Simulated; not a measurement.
**CH3AlOSb (charge −1): density, localisation and related maps**

Input file:

```
basis:
  gaussian: {orbitals: def2-TZVPD}
crystal:
  periodic: [false, false, false]
  atoms:
    - {symbol: C, position_ang: [-0.318496, 1.109504, -1.679657]}
    - {symbol: Al, position_ang: [0.070433, -0.769509, 1.251182]}
    - {symbol: O, position_ang: [-0.592586, -2.041366, 2.058634]}
    - {symbol: Sb, position_ang: [1.138996, 1.202318, 0.047598]}
    - {symbol: H, position_ang: [-1.352487, 1.281554, -1.354707]}
    - {symbol: H, position_ang: [-0.027523, 1.919925, -2.364155]}
    - {symbol: H, position_ang: [-0.255638, 0.156575, -2.220285]}
total_charge: -1
hamiltonian: {xc: {name: PBE0}}
output: {forces: true, orbitals: {seedname: orbitals}}
```

Run with:

```sh
dft run input.yaml --threads 2 --pin off --max-ram 4350MiB --events-out events.jsonl --progress --plain --runs-dir runs
```

Geometry: B3LYP-D3(BJ)/def2-SVPD; core potentials replace the inner electrons of Sb.

All numbers below come from isolated molecule in a Gaussian basis; Kohn-Sham density functional theory, functional PBE0.

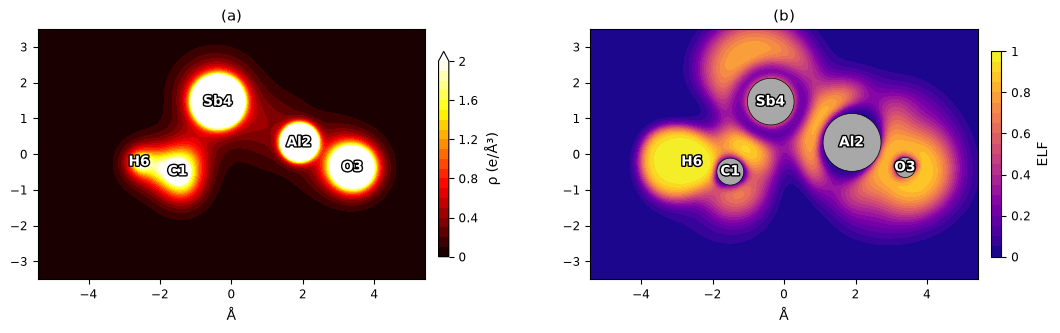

Figure 1. (a) electron density; (b) ELF on the plane of atoms Sb4, C1 and H6. Grey discs cover the atomic cores in the ELF map.

### Interpret the plot.

Atoms in the plane: C, Al, O, Sb and H. Al–O (1.65 Å): the density is about 1 e/Å³ at the midpoint; the ELF peaks at about 0.85 in the valence shell of O, 0.6 Å from its nucleus, and is about 0.40 at the midpoint. C–Sb (2.26 Å): ρ is about 0.59 e/Å³ halfway; the ELF peaks at about 0.90 in the valence shell of C, 0.8 Å from its nucleus, and drops to about 0.20 between the two atoms. Al–Sb (2.55 Å): ρ at the midpoint is about 0.44 e/Å³, with its minimum of 0.39 e/Å³ about 0.9 Å from Al; the ELF peaks at about 0.80 between the atoms, as expected for localised, covalent bonding. C–H (1.10 Å): ρ is about 1.9 e/Å³ halfway; the ELF climbs to about 1 towards the hydrogen, as it does in any bond to H: an ordinary covalent bond to hydrogen. The ELF also peaks beside O3 and Sb4, away from the bonds: lone-pair regions.

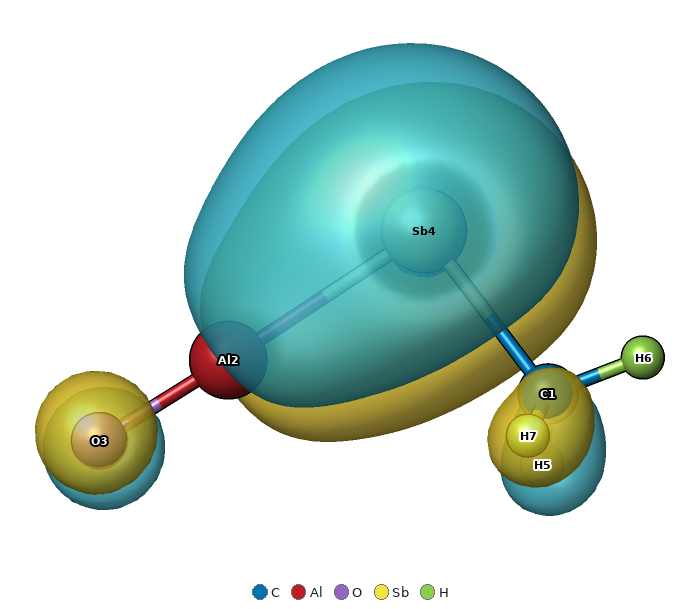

Figure 2. The HOMO at ±0.06 Å⁻³ᐟ² (yellow and cyan are the two phases), seen at a tilt.

### Describe this orbital and give its energy.

By Hirshfeld shares it lies mainly on Sb4 (about 75 %) and Al2 (about 15 %). Its energy is −0.83 eV.

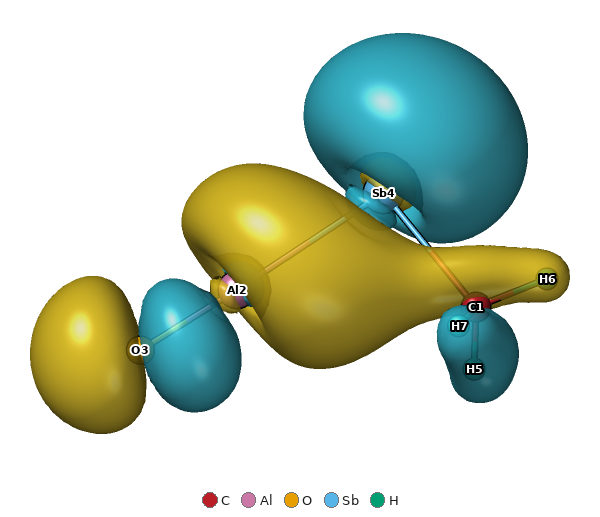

Figure 3. The HOMO−1 at ±0.06 Å⁻³ᐟ² (yellow and cyan are the two phases), seen at a tilt.

### Where does this orbital lie, and at what energy?

It lies mainly on Sb4 (about 45 %), O3 (about 30 %) and Al2 (about 20 %). Its energy is −2.52 eV.

The run behind this (7 atoms in its input) needed 6 s (wall time) on 2 threads of Intel Xeon Platinum 8488C (Sapphire Rapids). The host was shared with other jobs. The program was a development build.
